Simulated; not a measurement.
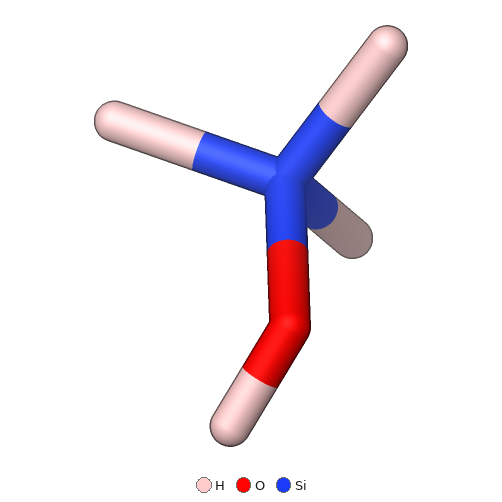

The geometry was computed by an optimisation with PBE0-D4/def2-TZVP. Method: RKS PBE0-D4/def2-TZVPP.

Q: Estimate the LUMO energy (Kohn–Sham orbital).

A: 0.04 eV.

Q: Estimate the HOMO energy (Kohn–Sham orbital).

A: −8.73 eV.

Timing: the PBE0-D4/def2-TZVPP run behind this (6 atoms in its input) took 1.3 s of wall time on 4 threads of AMD EPYC. The host was shared with other jobs. The program was a development build.
